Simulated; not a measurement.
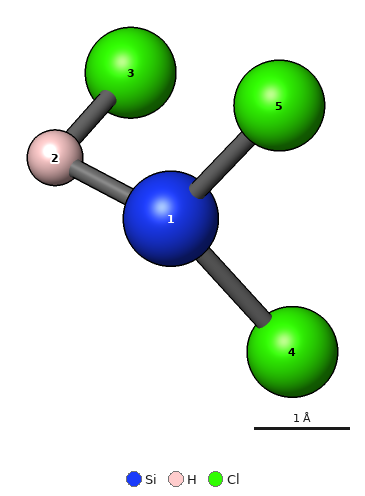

Figure 1. The input geometry (ball-and-stick view, seen at a tilt; atoms are numbered from 1 in the order of the input).

# Molecular dynamics of SiHCl$_{3}$ (part 1 of 3)

The run: molecular dynamics of SiHCl$_{3}$. Method and program: RKS PBE0/cc-pVDZ.

It belongs to a series of runs on one base structure; here: dynamics from the highest image of the converged band. Figures and captions count atoms from 1; the log counts them from 0 in places.

### Log
```
Engine: dft, aarch64-unknown-linux-gnu
Functional definition: PBE0
  parameter a = 0.25
  parameter kappa = 0.804
  parameter beta = 0.06672455060314922
  exchange = (1 - a)*pbe_x(kappa = kappa, mu = beta*pi^2/3) + a*exact_x
  correlation = pbe_c(beta = beta)
885 factors; integrals over basis functions are off by at most 2.9e-4 eV
mean field evaluation 1: about -45446.9493 eV, gradient 1.7e1 eV
mean field evaluation 2: about -45445.6501 eV, gradient 2.6e1 eV
mean field evaluation 4: about -45447.8093 eV, gradient 9.4e-1 eV
mean field evaluation 8: about -45447.8154 eV, gradient 9.2e-3 eV
mean field -45447.81545002 eV, -1670.1764121526 hartree, gradient 3.7e-5 eV, S^2 0.000000; 0 other end points of the search recorded, 0 dependent functions left out
the calculation of the forces begins
reference -45447.81547214 eV, -1670.1764129656 hartree; 33, 33 occupied and 44, 44 virtual orbitals, 885 factors
md step     0: t =     0.00 fs  T =   100.0 K  F+E_penalty+E_count = -45447.81545002 eV  E_kin = 0.038778 eV  conserved = -45447.77667202 eV  (26 SCF iters)
these checks for a lower state are left out or cut short: starts, cluster_reference, orbital_swaps, neighbouring_geometries, increment
885 factors; integrals over basis functions are off by at most 3.0e-4 eV
mean field evaluation 16: about -45447.8121 eV, gradient 2.0e-1 eV
mean field -45447.81508954 eV, -1670.1763989053 hartree, gradient 7.0e-6 eV, S^2 0.000000; 0 other end points of the search recorded, 0 dependent functions left out
the calculation of the forces begins
reference -45447.81511168 eV, -1670.1763997186 hartree; 33, 33 occupied and 44, 44 virtual orbitals, 885 factors
md step     1: t =     0.50 fs  T =    99.1 K  F+E_penalty+E_count = -45447.81508954 eV  E_kin = 0.038419 eV  conserved = -45447.77667098 eV  (23 SCF iters)
[... from here on the SCF iterations and repeated set-up lines of each step are left out, up to the last step ...]
md step     2: t =     1.00 fs  T =    96.3 K  F+E_penalty+E_count = -45447.81402537 eV  E_kin = 0.037359 eV  conserved = -45447.77666621 eV  (24 SCF iters)
md step     3: t =     1.50 fs  T =    92.0 K  F+E_penalty+E_count = -45447.81233647 eV  E_kin = 0.035678 eV  conserved = -45447.77665806 eV  (23 SCF iters)
md step     4: t =     2.00 fs  T =    86.4 K  F+E_penalty+E_count = -45447.81015564 eV  E_kin = 0.033508 eV  conserved = -45447.77664741 eV  (23 SCF iters)
md step     5: t =     2.50 fs  T =    80.0 K  F+E_penalty+E_count = -45447.80765744 eV  E_kin = 0.031023 eV  conserved = -45447.77663486 eV  (23 SCF iters)
md step     6: t =     3.00 fs  T =    73.3 K  F+E_penalty+E_count = -45447.80504327 eV  E_kin = 0.028421 eV  conserved = -45447.77662187 eV  (22 SCF iters)
md step     7: t =     3.50 fs  T =    66.8 K  F+E_penalty+E_count = -45447.80252082 eV  E_kin = 0.025911 eV  conserved = -45447.77660982 eV  (20 SCF iters)
md step     8: t =     4.00 fs  T =    61.1 K  F+E_penalty+E_count = -45447.80028321 eV  E_kin = 0.023683 eV  conserved = -45447.77659989 eV  (19 SCF iters)
md step     9: t =     4.50 fs  T =    56.5 K  F+E_penalty+E_count = -45447.79848930 eV  E_kin = 0.021896 eV  conserved = -45447.77659312 eV  (19 SCF iters)
md step    10: t =     5.00 fs  T =    53.3 K  F+E_penalty+E_count = -45447.79724743 eV  E_kin = 0.020657 eV  conserved = -45447.77659018 eV  (20 SCF iters)
md step    11: t =     5.50 fs  T =    51.6 K  F+E_penalty+E_count = -45447.79660500 eV  E_kin = 0.020014 eV  conserved = -45447.77659129 eV  (19 SCF iters)
md step    12: t =     6.00 fs  T =    51.4 K  F+E_penalty+E_count = -45447.79654498 eV  E_kin = 0.019949 eV  conserved = -45447.77659621 eV  (19 SCF iters)
md step    13: t =     6.50 fs  T =    52.6 K  F+E_penalty+E_count = -45447.79698966 eV  E_kin = 0.020385 eV  conserved = -45447.77660429 eV  (20 SCF iters)
md step    14: t =     7.00 fs  T =    54.7 K  F+E_penalty+E_count = -45447.79781090 eV  E_kin = 0.021196 eV  conserved = -45447.77661451 eV  (22 SCF iters)
md step    15: t =     7.50 fs  T =    57.3 K  F+E_penalty+E_count = -45447.79884583 eV  E_kin = 0.022220 eV  conserved = -45447.77662595 eV  (23 SCF iters)
md step    16: t =     8.00 fs  T =    60.0 K  F+E_penalty+E_count = -45447.79991370 eV  E_kin = 0.023277 eV  conserved = -45447.77663669 eV  (23 SCF iters)
md step    17: t =     8.50 fs  T =    62.4 K  F+E_penalty+E_count = -45447.80083755 eV  E_kin = 0.024191 eV  conserved = -45447.77664641 eV  (23 SCF iters)
md step    18: t =     9.00 fs  T =    64.0 K  F+E_penalty+E_count = -45447.80145923 eV  E_kin = 0.024805 eV  conserved = -45447.77665395 eV  (22 SCF iters)
md step    19: t =     9.50 fs  T =    64.5 K  F+E_penalty+E_count = -45447.80165533 eV  E_kin = 0.024997 eV  conserved = -45447.77665864 eV  (24 SCF iters)
md step    20: t =    10.00 fs  T =    63.7 K  F+E_penalty+E_count = -45447.80134754 eV  E_kin = 0.024687 eV  conserved = -45447.77666026 eV  (23 SCF iters)
md step    21: t =    10.50 fs  T =    61.5 K  F+E_penalty+E_count = -45447.80050795 eV  E_kin = 0.023849 eV  conserved = -45447.77665853 eV  (23 SCF iters)
md step    22: t =    11.00 fs  T =    58.0 K  F+E_penalty+E_count = -45447.79916079 eV  E_kin = 0.022507 eV  conserved = -45447.77665402 eV  (23 SCF iters)
md step    23: t =    11.50 fs  T =    53.5 K  F+E_penalty+E_count = -45447.79737759 eV  E_kin = 0.020731 eV  conserved = -45447.77664676 eV  (24 SCF iters)
md step    24: t =    12.00 fs  T =    48.1 K  F+E_penalty+E_count = -45447.79527132 eV  E_kin = 0.018634 eV  conserved = -45447.77663749 eV  (23 SCF iters)
md step    25: t =    12.50 fs  T =    42.2 K  F+E_penalty+E_count = -45447.79298594 eV  E_kin = 0.016359 eV  conserved = -45447.77662717 eV  (23 SCF iters)
md step    26: t =    13.00 fs  T =    36.3 K  F+E_penalty+E_count = -45447.79068415 eV  E_kin = 0.014068 eV  conserved = -45447.77661648 eV  (22 SCF iters)
md step    27: t =    13.50 fs  T =    30.8 K  F+E_penalty+E_count = -45447.78853527 eV  E_kin = 0.011929 eV  conserved = -45447.77660619 eV  (23 SCF iters)
md step    28: t =    14.00 fs  T =    26.1 K  F+E_penalty+E_count = -45447.78670267 eV  E_kin = 0.010106 eV  conserved = -45447.77659702 eV  (23 SCF iters)
md step    29: t =    14.50 fs  T =    22.5 K  F+E_penalty+E_count = -45447.78533226 eV  E_kin = 0.008743 eV  conserved = -45447.77658961 eV  (20 SCF iters)
md step    30: t =    15.00 fs  T =    20.5 K  F+E_penalty+E_count = -45447.78454255 eV  E_kin = 0.007958 eV  conserved = -45447.77658450 eV  (20 SCF iters)
md step    31: t =    15.50 fs  T =    20.2 K  F+E_penalty+E_count = -45447.78441662 eV  E_kin = 0.007835 eV  conserved = -45447.77658188 eV  (20 SCF iters)
md step    32: t =    16.00 fs  T =    21.7 K  F+E_penalty+E_count = -45447.78499681 eV  E_kin = 0.008415 eV  conserved = -45447.77658195 eV  (20 SCF iters)
md step    33: t =    16.50 fs  T =    25.0 K  F+E_penalty+E_count = -45447.78628197 eV  E_kin = 0.009697 eV  conserved = -45447.77658484 eV  (19 SCF iters)
md step    34: t =    17.00 fs  T =    30.0 K  F+E_penalty+E_count = -45447.78822706 eV  E_kin = 0.011637 eV  conserved = -45447.77659030 eV  (23 SCF iters)
md step    35: t =    17.50 fs  T =    36.5 K  F+E_penalty+E_count = -45447.79074607 eV  E_kin = 0.014148 eV  conserved = -45447.77659804 eV  (23 SCF iters)
md step    36: t =    18.00 fs  T =    44.1 K  F+E_penalty+E_count = -45447.79371708 eV  E_kin = 0.017110 eV  conserved = -45447.77660737 eV  (23 SCF iters)
md step    37: t =    18.50 fs  T =    52.5 K  F+E_penalty+E_count = -45447.79699127 eV  E_kin = 0.020373 eV  conserved = -45447.77661813 eV  (23 SCF iters)
md step    38: t =    19.00 fs  T =    61.3 K  F+E_penalty+E_count = -45447.80040198 eV  E_kin = 0.023773 eV  conserved = -45447.77662943 eV  (23 SCF iters)
md step    39: t =    19.50 fs  T =    70.0 K  F+E_penalty+E_count = -45447.80377787 eV  E_kin = 0.027138 eV  conserved = -45447.77664017 eV  (23 SCF iters)
md step    40: t =    20.00 fs  T =    78.2 K  F+E_penalty+E_count = -45447.80695767 eV  E_kin = 0.030308 eV  conserved = -45447.77664939 eV  (22 SCF iters)
md step    41: t =    20.50 fs  T =    85.5 K  F+E_penalty+E_count = -45447.80980574 eV  E_kin = 0.033150 eV  conserved = -45447.77665608 eV  (22 SCF iters)
md step    42: t =    21.00 fs  T =    91.7 K  F+E_penalty+E_count = -45447.81222881 eV  E_kin = 0.035569 eV  conserved = -45447.77665951 eV  (23 SCF iters)
md step    43: t =    21.50 fs  T =    96.8 K  F+E_penalty+E_count = -45447.81419174 eV  E_kin = 0.037533 eV  conserved = -45447.77665877 eV  (23 SCF iters)
md step    44: t =    22.00 fs  T =   100.8 K  F+E_penalty+E_count = -45447.81573183 eV  E_kin = 0.039079 eV  conserved = -45447.77665259 eV  (25 SCF iters)
md step    45: t =    22.50 fs  T =   104.0 K  F+E_penalty+E_count = -45447.81697147 eV  E_kin = 0.040331 eV  conserved = -45447.77664050 eV  (24 SCF iters)
md step    46: t =    23.00 fs  T =   107.0 K  F+E_penalty+E_count = -45447.81812449 eV  E_kin = 0.041502 eV  conserved = -45447.77662287 eV  (26 SCF iters)
md step    47: t =    23.50 fs  T =   110.6 K  F+E_penalty+E_count = -45447.81949428 eV  E_kin = 0.042894 eV  conserved = -45447.77660000 eV  (26 SCF iters)
md step    48: t =    24.00 fs  T =   115.8 K  F+E_penalty+E_count = -45447.82146471 eV  E_kin = 0.044892 eV  conserved = -45447.77657305 eV  (26 SCF iters)
md step    49: t =    24.50 fs  T =   123.6 K  F+E_penalty+E_count = -45447.82447988 eV  E_kin = 0.047936 eV  conserved = -45447.77654383 eV  (25 SCF iters)
md step    50: t =    25.00 fs  T =   135.4 K  F+E_penalty+E_count = -45447.82901476 eV  E_kin = 0.052500 eV  conserved = -45447.77651459 eV  (26 SCF iters)
md step    51: t =    25.50 fs  T =   152.3 K  F+E_penalty+E_count = -45447.83553921 eV  E_kin = 0.059052 eV  conserved = -45447.77648764 eV  (26 SCF iters)
md step    52: t =    26.00 fs  T =   175.4 K  F+E_penalty+E_count = -45447.84448136 eV  E_kin = 0.068016 eV  conserved = -45447.77646524 eV  (25 SCF iters)
md step    53: t =    26.50 fs  T =   205.7 K  F+E_penalty+E_count = -45447.85619597 eV  E_kin = 0.079747 eV  conserved = -45447.77644856 eV  (25 SCF iters)
md step    54: t =    27.00 fs  T =   243.7 K  F+E_penalty+E_count = -45447.87094731 eV  E_kin = 0.094510 eV  conserved = -45447.77643770 eV  (24 SCF iters)
md step    55: t =    27.50 fs  T =   290.1 K  F+E_penalty+E_count = -45447.88891105 eV  E_kin = 0.112480 eV  conserved = -45447.77643122 eV  (25 SCF iters)
md step    56: t =    28.00 fs  T =   345.0 K  F+E_penalty+E_count = -45447.91019914 eV  E_kin = 0.133772 eV  conserved = -45447.77642698 eV  (25 SCF iters)
md step    57: t =    28.50 fs  T =   408.7 K  F+E_penalty+E_count = -45447.93490267 eV  E_kin = 0.158482 eV  conserved = -45447.77642113 eV  (25 SCF iters)
md step    58: t =    29.00 fs  T =   481.6 K  F+E_penalty+E_count = -45447.96315037 eV  E_kin = 0.186740 eV  conserved = -45447.77641039 eV  (24 SCF iters)
md step    59: t =    29.50 fs  T =   564.2 K  F+E_penalty+E_count = -45447.99516614 eV  E_kin = 0.218774 eV  conserved = -45447.77639208 eV  (24 SCF iters)
md step    60: t =    30.00 fs  T =   657.5 K  F+E_penalty+E_count = -45448.03131679 eV  E_kin = 0.254952 eV  conserved = -45447.77636487 eV  (24 SCF iters)
md step    61: t =    30.50 fs  T =   762.8 K  F+E_penalty+E_count = -45448.07213801 eV  E_kin = 0.295809 eV  conserved = -45447.77632939 eV  (25 SCF iters)
md step    62: t =    31.00 fs  T =   882.1 K  F+E_penalty+E_count = -45448.11833045 eV  E_kin = 0.342042 eV  conserved = -45447.77628844 eV  (25 SCF iters)
md step    63: t =    31.50 fs  T =  1017.3 K  F+E_penalty+E_count = -45448.17072192 eV  E_kin = 0.394475 eV  conserved = -45447.77624704 eV  (24 SCF iters)
md step    64: t =    32.00 fs  T =  1170.7 K  F+E_penalty+E_count = -45448.23019583 eV  E_kin = 0.453984 eV  conserved = -45447.77621184 eV  (25 SCF iters)
md step    65: t =    32.50 fs  T =  1344.6 K  F+E_penalty+E_count = -45448.29759166 eV  E_kin = 0.521401 eV  conserved = -45447.77619104 eV  (25 SCF iters)
md step    66: t =    33.00 fs  T =  1540.5 K  F+E_penalty+E_count = -45448.37358397 eV  E_kin = 0.597391 eV  conserved = -45447.77619335 eV  (25 SCF iters)
md step    67: t =    33.50 fs  T =  1759.6 K  F+E_penalty+E_count = -45448.45855221 eV  E_kin = 0.682325 eV  conserved = -45447.77622674 eV  (24 SCF iters)
md step    68: t =    34.00 fs  T =  2001.5 K  F+E_penalty+E_count = -45448.55245756 eV  E_kin = 0.776160 eV  conserved = -45447.77629771 eV  (24 SCF iters)
md step    69: t =    34.50 fs  T =  2265.0 K  F+E_penalty+E_count = -45448.65474215 eV  E_kin = 0.878332 eV  conserved = -45447.77640976 eV  (24 SCF iters)
md step    70: t =    35.00 fs  T =  2547.1 K  F+E_penalty+E_count = -45448.76427034 eV  E_kin = 0.987708 eV  conserved = -45447.77656213 eV  (24 SCF iters)
md step    71: t =    35.50 fs  T =  2843.3 K  F+E_penalty+E_count = -45448.87932935 eV  E_kin = 1.102580 eV  conserved = -45447.77674944 eV  (24 SCF iters)
md step    72: t =    36.00 fs  T =  3148.0 K  F+E_penalty+E_count = -45448.99769589 eV  E_kin = 1.220733 eV  conserved = -45447.77696270 eV  (23 SCF iters)
md step    73: t =    36.50 fs  T =  3454.5 K  F+E_penalty+E_count = -45449.11675912 eV  E_kin = 1.339569 eV  conserved = -45447.77719060 eV  (23 SCF iters)
md step    74: t =    37.00 fs  T =  3755.4 K  F+E_penalty+E_count = -45449.23368184 eV  E_kin = 1.456261 eV  conserved = -45447.77742059 eV  (23 SCF iters)
md step    75: t =    37.50 fs  T =  4043.4 K  F+E_penalty+E_count = -45449.34558264 eV  E_kin = 1.567942 eV  conserved = -45447.77764104 eV  (23 SCF iters)
md step    76: t =    38.00 fs  T =  4311.4 K  F+E_penalty+E_count = -45449.44971120 eV  E_kin = 1.671869 eV  conserved = -45447.77784228 eV  (24 SCF iters)
md step    77: t =    38.50 fs  T =  4553.1 K  F+E_penalty+E_count = -45449.54360082 eV  E_kin = 1.765585 eV  conserved = -45447.77801545 eV  (28 SCF iters)
md step    78: t =    39.00 fs  T =  4763.1 K  F+E_penalty+E_count = -45449.62520179 eV  E_kin = 1.847048 eV  conserved = -45447.77815334 eV  (28 SCF iters)
md step    79: t =    39.50 fs  T =  4937.7 K  F+E_penalty+E_count = -45449.69298624 eV  E_kin = 1.914735 eV  conserved = -45447.77825173 eV  (28 SCF iters)
md step    80: t =    40.00 fs  T =  5074.3 K  F+E_penalty+E_count = -45449.74600965 eV  E_kin = 1.967702 eV  conserved = -45447.77830773 eV  (28 SCF iters)
md step    81: t =    40.50 fs  T =  5172.0 K  F+E_penalty+E_count = -45449.78393650 eV  E_kin = 2.005615 eV  conserved = -45447.77832155 eV  (25 SCF iters)
md step    82: t =    41.00 fs  T =  5231.6 K  F+E_penalty+E_count = -45449.80702077 eV  E_kin = 2.028723 eV  conserved = -45447.77829751 eV  (25 SCF iters)
md step    83: t =    41.50 fs  T =  5255.0 K  F+E_penalty+E_count = -45449.81603704 eV  E_kin = 2.037795 eV  conserved = -45447.77824171 eV  (25 SCF iters)
md step    84: t =    42.00 fs  T =  5245.3 K  F+E_penalty+E_count = -45449.81218073 eV  E_kin = 2.034019 eV  conserved = -45447.77816177 eV  (25 SCF iters)
md step    85: t =    42.50 fs  T =  5206.3 K  F+E_penalty+E_count = -45449.79694790 eV  E_kin = 2.018882 eV  conserved = -45447.77806568 eV  (25 SCF iters)
md step    86: t =    43.00 fs  T =  5142.2 K  F+E_penalty+E_count = -45449.77201200 eV  E_kin = 1.994050 eV  conserved = -45447.77796186 eV  (25 SCF iters)
md step    87: t =    43.50 fs  T =  5057.6 K  F+E_penalty+E_count = -45449.73910366 eV  E_kin = 1.961247 eV  conserved = -45447.77785696 eV  (27 SCF iters)
md step    88: t =    44.00 fs  T =  4956.8 K  F+E_penalty+E_count = -45449.69991025 eV  E_kin = 1.922153 eV  conserved = -45447.77775688 eV  (27 SCF iters)
md step    89: t =    44.50 fs  T =  4843.8 K  F+E_penalty+E_count = -45449.65599552 eV  E_kin = 1.878329 eV  conserved = -45447.77766625 eV  (27 SCF iters)
md step    90: t =    45.00 fs  T =  4722.1 K  F+E_penalty+E_count = -45449.60873901 eV  E_kin = 1.831152 eV  conserved = -45447.77758750 eV  (27 SCF iters)
md step    91: t =    45.50 fs  T =  4594.8 K  F+E_penalty+E_count = -45449.55929808 eV  E_kin = 1.781775 eV  conserved = -45447.77752332 eV  (27 SCF iters)
md step    92: t =    46.00 fs  T =  4464.1 K  F+E_penalty+E_count = -45449.50858118 eV  E_kin = 1.731107 eV  conserved = -45447.77747457 eV  (27 SCF iters)
md step    93: t =    46.50 fs  T =  4331.8 K  F+E_penalty+E_count = -45449.45723516 eV  E_kin = 1.679793 eV  conserved = -45447.77744217 eV  (27 SCF iters)
md step    94: t =    47.00 fs  T =  4198.8 K  F+E_penalty+E_count = -45449.40563674 eV  E_kin = 1.628210 eV  conserved = -45447.77742644 eV  (27 SCF iters)
md step    95: t =    47.50 fs  T =  4065.3 K  F+E_penalty+E_count = -45449.35388797 eV  E_kin = 1.576460 eV  conserved = -45447.77742798 eV  (27 SCF iters)
```

Cost: the PBE0/cc-pVDZ dynamics run behind this (5 atoms in its input) took 10 min (wall time) on one thread of Arm Neoverse V2, with a peak memory of 0.17 GiB. The command was `dft run input.yaml --threads 1 --pin off --max-ram 2048MiB --backend cpu --events-out ev --progress --plain --runs-dir out`. The host was shared with other jobs. The program was a development build.
